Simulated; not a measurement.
**Stack of 1T-ZnBr2 under alpha-Al2Se3 ferroelectric layer, shifted by a third of the diagonal in a perpendicular field**

Wanted: the out-of-plane response of the stack of 1T-ZnBr2 under alpha-Al2Se3 ferroelectric layer, shifted by a third of the diagonal. A positive field points along +c.

Main program and level: unnamed code; plane-wave DFT, PBE-D3(BJ), built-in PAW.

## (1) Set-up

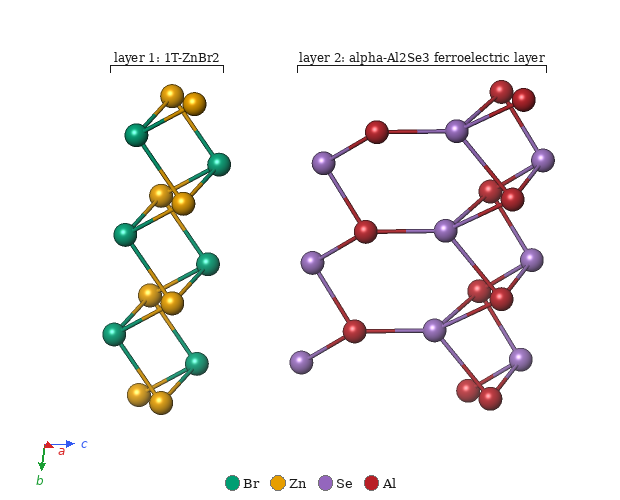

The cell as given, from the side, with the c axis across the page (bromine teal, zinc orange, selenium purple, aluminium red). 1×3×1 cells are drawn. Some periodic images of atoms are drawn too.

The cell holds 8 atoms: 2 Br, 1 Zn, 3 Se and 2 Al. Cell: a = 3.552 Å, b = 3.552 Å, c = 56.189 Å, α = 90.0°, β = 90.0°, γ = 120.0°. Regions: layer 1: 1T-ZnBr2, 3 atoms (2 Br and 1 Zn); layer 2: alpha-Al2Se3 ferroelectric layer, 5 atoms (3 Se and 2 Al). Vacuum lies along c.

## (2) Relaxation

The starting cell is a guess, so the in-plane lattice and the atoms are relaxed first, with the slab cut off from its images along the normal.

input.yaml

```yaml
crystal:
  lattice:
    - [3.552297, 0.0, 0.0]
    - [-1.7761485, 3.0763794438, 0.0]
    - [0.0, 0.0, 56.1887512297]
  atoms:
    - { symbol: Br, position: [0.6666666667, 0.3333333333, 0.387978012] }
    - { symbol: Zn, position: [0.0, 0.0, 0.4131310249] }
    - { symbol: Br, position: [0.3333333333, 0.6666666667, 0.4382840378] }
    - { symbol: Se, position: [0.3333333333, 0.6666666667, 0.4943450809] }
    - { symbol: Al, position: [0.6666666667, 0.3333333333, 0.5169472361] }
    - { symbol: Se, position: [0.6666666667, 0.3333333333, 0.5598383833] }
    - { symbol: Al, position: [0.0, 0.0, 0.5897755424] }
    - { symbol: Se, position: [0.3333333333, 0.6666666667, 0.612021988] }
  periodic: [true, true, false]
kpoints:
  mp_grid: { grid: [12, 12, 1] }
hamiltonian:
  xc: pbe
  dispersion: d3bj
scf:
  occupations: { method: fermi_dirac, width: 0.05 }
  convergence: { dr2_threshold: 1.0e-09 }
relax:
  f_tol: 0.004
  max_steps: 90
  cell: {}
output:
  write_potential: true
  write_density: true
  volumetric_format: npy
```

Launch:

```bash
$ dft run input.yaml --threads 4 --pin off --max-ram 6144MiB --backend cpu --events-out ev --progress --plain --runs-dir out
```

Numbers of over 12 decimals in the logs are rounded to 6 here.

The program printed:

```text
Warning: relax.cell: scf.convergence.dr2_threshold = 1e-9 eV is looser than the 1.56785372372e-10 eV advised for a relaxation that steers and ends on the stress (1e-10 eV for each atom of the cell: 8, times the square of relax.cell.stress_2d_tol = 0.05 N/m over 22.6 Å (the atoms' height at the walk's start and 5 Å past either face), 2.213e-2 GPa, over a crystal's default 0.05). What an SCF threshold leaves in a stress goes as its square root, and in the free energy as the threshold itself, and one threshold admits the most on a small cell: [figures from the program's tests cut] Set scf.convergence.dr2_threshold to 1.56785372372e-10 eV or tighter. [rest of the remark cut]
Engine: dft, x86_64-unknown-linux-gnu
Pseudopotentials: kind: paw
Pseudopotential: Br, paw, valence charge 7, recommended cutoff 420 eV (normal), Br.paw
Pseudopotential: Zn, paw, valence charge 12, recommended cutoff 420 eV (normal), Zn.paw
Pseudopotential: Se, paw, valence charge 16, recommended cutoff 420 eV (normal), Se.paw
Pseudopotential: Al, paw, valence charge 3, recommended cutoff 420 eV (normal), Al.paw
Functional definition: PBE
  parameter kappa = 0.804
  parameter beta = 0.066725
  exchange = pbe_x(kappa = kappa, mu = beta*pi^2/3)
  correlation = pbe_c(beta = beta)
Crystal: 8 atoms, lattice volume = 614.043 Å³
Basis set: ecut = 420 eV, 11845 PW (Γ), exchange–correlation on 48×48×768 points (8 copies of the dense FFT grid, shifted against one another)
Bands: 48, of which v1, the nominal top of the filled ones, is band 40 counted from 1 (39 counted from 0)
Symmetry: 6 space group operations
Space group: P3m1 (ITA 156), of the structure as read, at distance tolerance 8.5e-5 Å
k-points: 19 of 144 (time reversal used)
Non-local potential: Br, projectors of the file, l = 0: 2, l = 1: 2, l = 2: 2
Non-local potential: Zn, projectors of the file, l = 0: 2, l = 1: 2, l = 2: 3, l = 3: 1
Non-local potential: Se, projectors of the file, l = 0: 2, l = 1: 2, l = 2: 3, l = 3: 1
Non-local potential: Al, projectors of the file, l = 0: 2, l = 1: 2, l = 2: 1
PAW form: soft (Blöchl's): semilocal exchange-correlation on the pseudo side does not see the compensation charge
PAW one-centre angular grid: Br, 110 points (default); XC on 64 Gauss nodes
PAW one-centre angular grid: Zn, 590 points (default); XC on 64 Gauss nodes
PAW one-centre angular grid: Se, 590 points (default); XC on 64 Gauss nodes
PAW one-centre angular grid: Al, 110 points (default); XC on 64 Gauss nodes
Initial density: superposition of atomic densities (neutral atoms: chi_scale 0, normalization atom), corrected by the library's trained network
Initial wavefunctions: pseudopotential atomic-orbital guess
Functional: x = pbe(κ = 0.804, μ = 0.219515), c = pbe(β = 0.066725)
SCF iter   1: F=—  HF=-26375.525044 eV  |F-HF|=—  |Δ(HF+E_count)|=         —  Δρ=1.76e-3  dr2=9.32e-1  ethr=1.77e-3  ⟨swp⟩=19.4  Hψ=6554  notcnv=0  defer=8
preconditioner: auto → Resta (q_TF=auto, 1.943 Å⁻¹)  ε∞=2.0  [insulator: Δε(μ)=1.357 eV  Ē_g=10.356 eV  σ=0.050 eV  W_gap=1.00  n_scr=34 (ndim 8)  ℏωp=10.6 eV  f_vac=0.710  D(μ)=0.00/eV (n_scr^D=0)  ε∞_Penn≈2.0  vacuum switching on, ρ_ref=7.8e-3 e/Å³]
SCF iter   2: F=—  HF=-26375.853373 eV  |F-HF|=—  |Δ(HF+E_count)|=   3.28e-1  Δρ=7.33e-3  dr2=2.04e1  ethr=1.17e-3  ⟨swp⟩=5.3  Hψ=1516  notcnv=0  defer=46  recentre
preconditioner: auto → LDOS  [insulator: Δε(μ)=0.114 eV  Ē_g=10.497 eV  σ=0.050 eV  W_gap=0.51  n_scr=34 (ndim 8)  ℏωp=10.6 eV  f_vac=0.710  D(μ)=2.08/eV (n_scr^D=14)  ε∞_Penn≈2.0  β→1.0]
SCF iter   3: F=—  HF=-26375.473670 eV  |F-HF|=—  |Δ(HF+E_count)|=   3.80e-1  Δρ=9.12e-4  dr2=4.11e-1  ethr=1.17e-3  ⟨swp⟩=4.1  Hψ=1441  notcnv=0  defer=29
SCF iter   4: F=—  HF=-26375.447756 eV  |F-HF|=—  |Δ(HF+E_count)|=   2.59e-2  Δρ=9.80e-4  dr2=2.57e-1  ethr=5.13e-4  ⟨swp⟩=2.7  Hψ=1351  notcnv=0  defer=48
SCF iter   5: F=—  HF=-26375.432279 eV  |F-HF|=—  |Δ(HF+E_count)|=   1.55e-2  Δρ=4.67e-4  dr2=9.67e-2  ethr=3.22e-4  ⟨swp⟩=2.6  Hψ=1254  notcnv=0  defer=46
SCF iter   6: F=—  HF=-26375.423074 eV  |F-HF|=—  |Δ(HF+E_count)|=   9.20e-3  Δρ=3.64e-4  dr2=4.55e-2  ethr=1.21e-4  ⟨swp⟩=2.5  Hψ=1144  notcnv=0  defer=46
SCF iter   7: F=—  HF=-26375.418096 eV  |F-HF|=—  |Δ(HF+E_count)|=   4.98e-3  Δρ=2.25e-4  dr2=8.88e-3  ethr=5.69e-5  ⟨swp⟩=3.2  Hψ=1226  notcnv=0  defer=44
SCF iter   8: F=—  HF=-26375.416795 eV  |F-HF|=—  |Δ(HF+E_count)|=   1.30e-3  Δρ=1.64e-4  dr2=4.29e-4  ethr=1.11e-5  ⟨swp⟩=3.1  Hψ=1512  notcnv=0  defer=39
SCF iter   9: F=—  HF=-26375.416846 eV  |F-HF|=—  |Δ(HF+E_count)|=   5.17e-5  Δρ=7.21e-5  dr2=9.70e-4  ethr=5.36e-7  ⟨swp⟩=2.9  Hψ=1607  notcnv=0  defer=39
SCF iter  10: F=—  HF=-26375.416719 eV  |F-HF|=—  |Δ(HF+E_count)|=   1.28e-4  Δρ=2.78e-5  dr2=2.62e-5  ethr=5.36e-7  ⟨swp⟩=2.6  Hψ=1204  notcnv=0  defer=36
SCF iter  11: F=—  HF=-26375.416659 eV  |F-HF|=—  |Δ(HF+E_count)|=   5.97e-5  Δρ=1.05e-5  dr2=2.37e-6  ethr=3.27e-8  ⟨swp⟩=2.8  Hψ=1514  notcnv=0  defer=36
SCF iter  12: F=—  HF=-26375.416632 eV  |F-HF|=—  |Δ(HF+E_count)|=   2.68e-5  Δρ=4.53e-6  dr2=4.18e-7  ethr=2.97e-9  ⟨swp⟩=3.0  Hψ=1684  notcnv=0  defer=36
SCF iter  13: F=—  HF=-26375.416632 eV  |F-HF|=—  |Δ(HF+E_count)|=   1.62e-8  Δρ=1.89e-6  dr2=4.71e-8  ethr=5.23e-10  ⟨swp⟩=2.7  Hψ=1421  notcnv=0  defer=36
SCF iter  14: F=—  HF=-26375.416632 eV  |F-HF|=—  |Δ(HF+E_count)|=   1.40e-8  Δρ=8.26e-7  dr2=5.44e-9  ethr=5.89e-11  ⟨swp⟩=2.8  Hψ=1408  notcnv=0  defer=36
SCF iter  15: F=—  HF=-26375.416632 eV  |F-HF|=—  |Δ(HF+E_count)|=   5.23e-9  Δρ=3.57e-7  dr2=1.04e-9  ethr=6.80e-12  ⟨swp⟩=3.4  Hψ=1825  notcnv=0  defer=36
SCF iter  16: F=-26375.416632 eV  HF=-26375.416632 eV  |F-HF|=1.35e-9  |Δ(HF+E_count)|=   2.00e-9  Δρ=1.46e-7  dr2=1.49e-10  ethr=1.25e-12  ⟨swp⟩=10.6  Hψ=6565  notcnv=0
SCF 1 converged in 16 iterations: F = -26375.416632 eV  dr2 = 1.49e-10
  greatest PAW one-centre occupation: 1.000 electrons in one spin orbital (limit 2), on the Se atom at site 3 (counted from 0), in its partial waves of l = 2
relax step   1: F+E_penalty+E_count = -26375.41663230 eV  Δ(F+E_penalty+E_count) = +0.000e0 eV  max|allowed force component| = 1.350e0 eV/Å  Δτ_max = 0.0000 Å  P = +14.417 N/m  Ω = 614.043 Å³  fix = [c, alpha, beta]  reactions: c +0.000 N/m  (16 SCF iters, accepted)
Crystal: 8 atoms, lattice volume = 642.304 Å³
Basis set: ecut = 420 eV, 12403 PW (Γ), exchange–correlation on 48×48×768 points (8 copies of the dense FFT grid, shifted against one another)
Initial density: handed on by an earlier stage of this run
Initial wavefunctions: those handed on with the density
[...]
relax step   6: F+E_penalty+E_count = -26376.24133510 eV  Δ(F+E_penalty+E_count) = -1.719e-3 eV  max|allowed force component| = 5.858e-2 eV/Å  Δτ_max = 0.0411 Å  P = -0.023 N/m  Ω = 681.064 Å³  energy of the carried Pulay correction = -4.332e-3 eV  fix = [c, alpha, beta]  reactions: c -0.000 N/m  (9 SCF iters, accepted)
[...]
relax step   7: F+E_penalty+E_count = -26376.24165033 eV  Δ(F+E_penalty+E_count) = -3.152e-4 eV  max|allowed force component| = 3.578e-3 eV/Å  Δτ_max = 0.0119 Å  P = -0.004 N/m  Ω = 680.480 Å³  energy of the carried Pulay correction = -4.296e-3 eV  fix = [c, alpha, beta]  reactions: c -0.000 N/m  (8 SCF iters, accepted)
[...]
relax step   8: F+E_penalty+E_count = -26376.24168755 eV  Δ(F+E_penalty+E_count) = -3.722e-5 eV  max|allowed force component| = 1.337e-3 eV/Å  Δτ_max = 0.0082 Å  P = +0.007 N/m  Ω = 680.386 Å³  energy of the carried Pulay correction = -4.290e-3 eV  fix = [c, alpha, beta]  reactions: c +0.000 N/m  (8 SCF iters, accepted)
Basis set: ecut = 420 eV, 13363 PW (Γ), exchange–correlation on 50×50×768 points (8 copies of the dense FFT grid, shifted against one another)
Initial wavefunctions: pseudopotential atomic-orbital guess (no wavefunctions were taken with the density)
iter 1 solved again at ethr=1.68e-6 eV; its pass at ethr=3.10e-3 eV (dr2=1.35e-3 eV) is discarded
SCF iter   1: F=—  HF=-26376.214139 eV  |F-HF|=—  |Δ(HF+E_count)|=         —  Δρ=4.63e-4  dr2=4.06e-5  ethr=1.68e-6  ⟨swp⟩=4.9  Hψ=9108  notcnv=0
preconditioner: auto → Resta (q_TF=auto, 1.910 Å⁻¹)  ε∞=2.0  [insulator: Δε(μ)=1.092 eV  Ē_g=10.219 eV  σ=0.050 eV  W_gap=1.00  n_scr=34 (ndim 8)  ℏωp=10.1 eV  f_vac=0.705  D(μ)=0.00/eV (n_scr^D=0)  ε∞_Penn≈2.0  vacuum switching on, ρ_ref=7.6e-3 e/Å³]
SCF iter   2: F=—  HF=-26376.236095 eV  |F-HF|=—  |Δ(HF+E_count)|=   2.20e-2  Δρ=2.37e-4  dr2=2.58e-5  ethr=5.07e-8  ⟨swp⟩=3.6  Hψ=2146  notcnv=0
SCF iter   3: F=—  HF=-26376.244238 eV  |F-HF|=—  |Δ(HF+E_count)|=   8.14e-3  Δρ=9.51e-5  dr2=3.13e-5  ethr=3.22e-8  ⟨swp⟩=2.8  Hψ=1431  notcnv=0
SCF iter   4: F=—  HF=-26376.246230 eV  |F-HF|=—  |Δ(HF+E_count)|=   1.99e-3  Δρ=2.43e-5  dr2=7.29e-6  ethr=3.22e-8  ⟨swp⟩=2.6  Hψ=1216  notcnv=0  defer=1
SCF iter   5: F=—  HF=-26376.246500 eV  |F-HF|=—  |Δ(HF+E_count)|=   2.70e-4  Δρ=8.54e-6  dr2=1.15e-7  ethr=9.11e-9  ⟨swp⟩=2.6  Hψ=1535  notcnv=0  defer=1
SCF iter   6: F=—  HF=-26376.246533 eV  |F-HF|=—  |Δ(HF+E_count)|=   3.26e-5  Δρ=2.71e-6  dr2=2.38e-8  ethr=1.44e-10  ⟨swp⟩=3.1  Hψ=1870  notcnv=0  defer=1
SCF iter   7: F=—  HF=-26376.246538 eV  |F-HF|=—  |Δ(HF+E_count)|=   5.23e-6  Δρ=8.75e-7  dr2=3.39e-9  ethr=2.98e-11  ⟨swp⟩=2.5  Hψ=1451  notcnv=0  defer=1
SCF iter   8: F=-26376.246539 eV  HF=-26376.246539 eV  |F-HF|=8.23e-8  |Δ(HF+E_count)|=   1.15e-6  Δρ=1.88e-7  dr2=5.41e-10  ethr=1.25e-12  ⟨swp⟩=20.4  Hψ=7774  notcnv=0
SCF 9 converged in 8 iterations: F = -26376.246539 eV  dr2 = 5.41e-10
relax step   9: F+E_penalty+E_count = -26376.24653903 eV  Δ(F+E_penalty+E_count) = -4.851e-3 eV  max|allowed force component| = 2.677e-3 eV/Å  Δτ_max = 0.0000 Å  P = +0.031 N/m  Ω = 680.386 Å³  fix = [c, alpha, beta]  reactions: c +0.000 N/m  stress off target by 3.08e-2 N/m on what of the cell is left free  SCF on the basis re-selected at this cell (its energy is not comparable with the rows above)  (8 SCF iters)
basis re-selected at this cell: Δ(F+E_penalty+E_count) = -4.851e-3 eV, ΔP = +0.024 N/m vs the last step (what re-selecting the basis moved, of the pressure what is left beyond the Pulay correction that the steps carried, after the strain that the cell walked since its last selection, with what the two solves' SCF thresholds leave and, on support functions, any second-order correction that the steps lacked; it is no measure of the basis error at this ecutwfc). The dense FFT grid was sized anew with the basis: this SCF ran on 25×25×384 points, the steps before it on 24×24×384, so part of this shift can come from that change (see relax.cell in the input reference). [rest of the remark cut]
WARN: The output density's exchange-correlation potential varies sharply where the density is thin. Do not read a vacuum level from v_tot or v_xc, or from such a field of the output density. On a cell that repeats whose density bears no net charge and no dipole along the vacuum's axis use v_es (v_loc + v_h of the components); under efield.dipole_correction with no amplitude use v_es + v_field, which holds any externa [...]
SCF converged after 8 iterations
Free energy (F): -26376.246539 eV
Harris-Foulkes:  -26376.246539 eV  (|F-HF|=8.23e-8)
Internal energy: -26376.246537 eV  (E = F + TS)
E sigma→0 (E₀):  -26376.246538 eV
Entropy (-TS):   -0.000002 eV (-0.000 meV/atom)
Fermi energy:    -4.942640 eV
--- Per-component energies (eV) ---
  E_band       = -2170.557652
  E_kinetic    = 801.927186
  E_local      = -432008.666092  (includes V_loc(G=0)·N_el)
  E_nonlocal   = -1009.522639
  E_hartree    = 215216.645292
  E_xc         = -1058.047705
  E_vxc        = -611.436946  (∫ρ·V_xc dr)
  E_paw        = -12993.096757  (= ΣΔE_a)
  E_vpaw       = 223.859313  (= ΣTr[D̂ρ^β])
  E_aug_tail   = -0.002147  (compensation charges beyond the density's cutoff)
  E_ewald      = 204676.614568
  E_disp       = -2.098242  (pairwise vdW)
  E_smearing   = -0.000002  (= −TS)
  E_closure    = -0.000000  (closes the sum)
  Σ components = -26376.246539   (vs F -26376.246539, Δ=0.00e0)
--- Forces (eV/Å), atoms counted from 1 ---
  atom   1  Br    -0.00000000    -0.00000000     0.00131836
  atom   2  Zn     0.00000000     0.00000000     0.00062649
  atom   3  Br     0.00000000     0.00000000    -0.00267513
  atom   4  Se    -0.00000000    -0.00000000     0.00192941
  atom   5  Al     0.00000000     0.00000000    -0.00056603
  atom   6  Se    -0.00000000    -0.00000000    -0.00152171
  atom   7  Al    -0.00000000    -0.00000000     0.00092106
  atom   8  Se     0.00000000     0.00000000    -0.00002123
  max |Σ_I F_I| component: 1.12e-5 eV/Å
--- 2D stress c σ (N/m, compression-positive) ---
        0.030773      -0.000000      -0.000000
       -0.000000       0.030773       0.000000
       -0.000000       0.000000       0.000000
  P = ½ c Tr σ = 0.0308 N/m
--- Band table (eV; the first three rows and the last of 19) ---
  k-point 0: bands = [... 36 lower, -5.9990, -5.9990, -5.5616, -5.5616, -4.2712, -3.5713, -2.3648, -2.3099, ... 4 higher]
  k-point 1: bands = [... 36 lower, -6.3780, -6.1962, -5.9057, -5.5163, -3.9917, -3.1641, -2.0073, -1.9745, ... 4 higher]
  k-point 2: bands = [... 36 lower, -6.7513, -6.5685, -6.3524, -5.5407, -3.5471, -2.7495, -2.0242, -1.5923, ... 4 higher]
  k-point 18: bands = [... 36 lower, -8.3670, -8.0787, -7.5297, -5.9563, -3.6469, -3.3843, -2.3524, -0.8178, ... 4 higher]
  the weakly bound empty levels are not read free of the cell's end (no_gap_told)
--- Relaxed structure (8 steps of the walk, 8 accepted, 1 SCFs on fresh bases) ---
  F+E_penalty+E_count = -26376.24653903 eV   max|allowed force component| = 2.677e-3 eV/Å   (the final SCF, on the basis selected at the relaxed cell)
  cell:  # Å, volume = 680.3864 Å³
    - [3.739279, 0.0, 0]
    - [-1.869639, 3.238310, 0]
    - [0, 0, 56.1887512297]
  atoms:
    - { symbol: Br, position: [0.666667, 0.333333, 0.380456] }
    - { symbol: Zn, position: [-1.2340142589043588e-17, 0, 0.407045] }
    - { symbol: Br, position: [0.333333, 0.666667, 0.433605] }
    - { symbol: Se, position: [0.333333, 0.666667, 0.501739] }
    - { symbol: Al, position: [0.666667, 0.333333, 0.522064] }
    - { symbol: Se, position: [0.666667, 0.333333, 0.563199] }
    - { symbol: Al, position: [2.7730052632868165e-18, 0, 0.591143] }
    - { symbol: Se, position: [0.333333, 0.666667, 0.613070] }
```

Run time: 5.3 min. Hardware: 4 threads of Intel Xeon at 2.50GHz (Skylake/Cascade Lake), shared host; peak memory 1.4 GiB.

Step by step:

```
step  energy less that of the first step (eV)  largest force component (eV/Å)  volume (Å³)
   1                                   0.0000                          1.3501       614.04
   2                                  -0.6255                          0.3530       642.30
   3                                  -0.7944                          0.2234       664.58
   4                                  -0.7989                          0.5064       685.27
   5                                  -0.8230                          0.0953       681.03
   6                                  -0.8247                          0.0586       681.06
   7                                  -0.8250                          0.0036       680.48
   8                                  -0.8251                          0.0013       680.39
  9*                                  -0.8299                          0.0027       680.39
```

Relaxation steps marked * repeat the geometry before them on a plane-wave basis chosen anew for their cell, so energy and pressure can jump there.

Forces are held to the 6 operations that the run works with; a distortion that breaks them can't arise in this run.

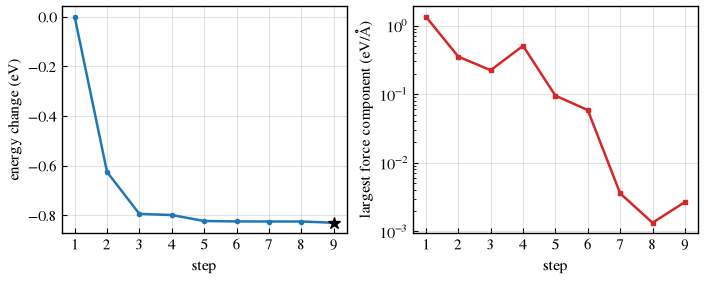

Energy and largest force along the relaxation. Stars mark steps on a basis chosen anew.

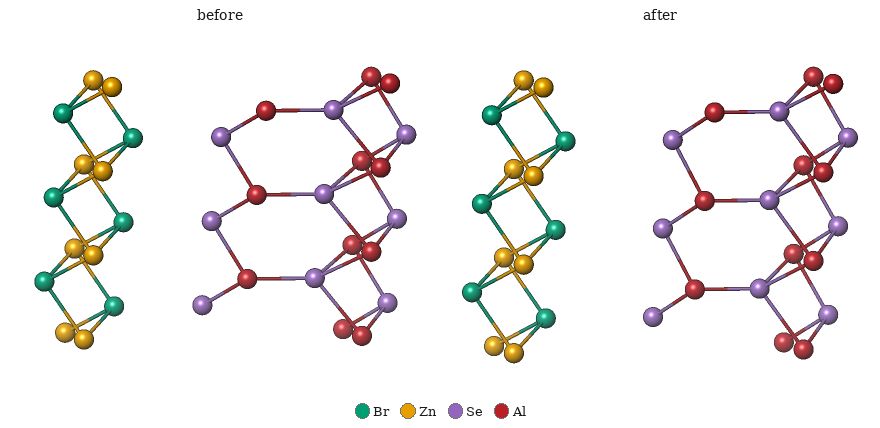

Before and after, at one scale.

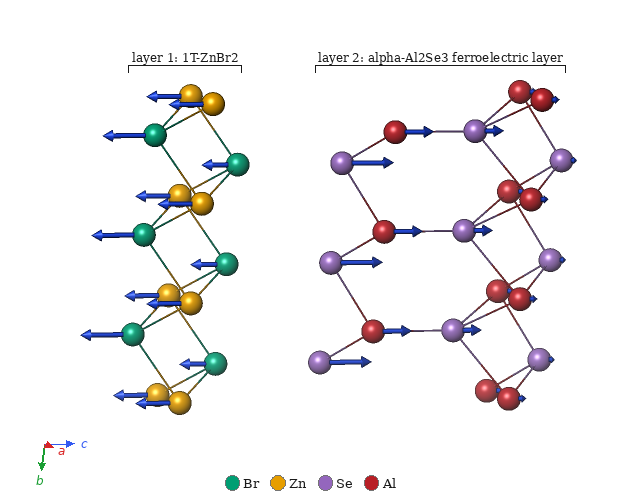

Displacements in the relaxation, exaggerated, measured against the changing cell; the longest in the cell stands for 0.42 Å. 1×3×1 cells are drawn. Some periodic images of atoms are drawn too.

```
cell as run  before  after  change
      a (Å)   3.552  3.739  +5.3 %
      b (Å)   3.552  3.739  +5.3 %
```

The atoms that moved most (Å, along periodic axes as changes of fractional coordinates times the final cell, across vacuum about the mean position):

```
atom     dx     dy      dz  length
 Br1  0.000  0.000  -0.423   0.423
 Se4  0.000  0.000   0.415   0.415
 Zn2  0.000  0.000  -0.342   0.342
 Al5  0.000  0.000   0.287   0.287
 Br3  0.000  0.000  -0.263   0.263
 Se6  0.000  0.000   0.189   0.189
 Al7  0.000  0.000   0.077   0.077
 Se8  0.000  0.000   0.059   0.059
```

The lattice constant a goes from 3.552 to 3.739 Å.

(Part 1 of 2 ends here.)

[Logs are printed without paths, hosts, clocks, repeated set-up lines and the standing remarks that a program may print on its own settings, such as how far it seeks lower states.]

[Hosts, paths, dates, database ids (printed as entryN), source tags and the programs' standing remarks are cut or masked in the printed files.]

[Maps of the electrostatic potential energy from the program leave out the sawtooth potential of an applied field or a dipole correction, so their vacuum need not be flat; planar profiles and work functions include it.]
